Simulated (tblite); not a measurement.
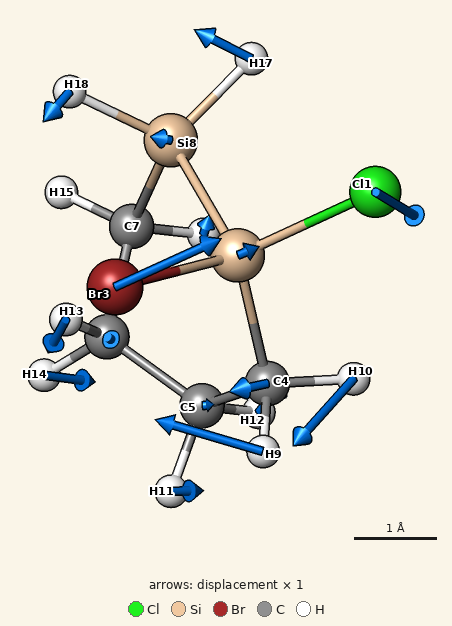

This is a relaxation of C4H10BrClSi2. The starting structure is drawn; blue arrows show the displacements, at their true length. The two geometries are superimposed by the best rigid fit.

The picture is a ball-and-stick view, seen from a free direction.

Computed with GFN2-xTB geometry optimisation, gas phase (tblite). 

> Describe the change and its energy.

The energy falls by 0.789 eV in 153 geometry steps. The largest move after the best rigid fit is that of the Br atom, 1.53 Å. By element the largest moves are Br 1.53 Å, H 1.48 Å, Cl 1.39 Å, C 0.58 Å, Si 0.31 Å. Near-neighbour distances that change, for instance: Si–Si 2.229 → 2.315 Å, C–Si 1.836 → 1.909 Å, Cl–Si 2.109 → 2.040 Å, C–C 1.479 → 1.533 Å. Among the angles between lasting bonds that change: C–C–Si 104.8° → 114.4°, C–C–H 115.1° → 107.8°, H–C–H 111.1° → 105.9°. Among other motions, torsion angles change about C–Si by about 70°, C–C by about 60°, Si–Si by about 45°. Cost: 1.5 s on 1 thread of Arm Neoverse V2, on a shared host.
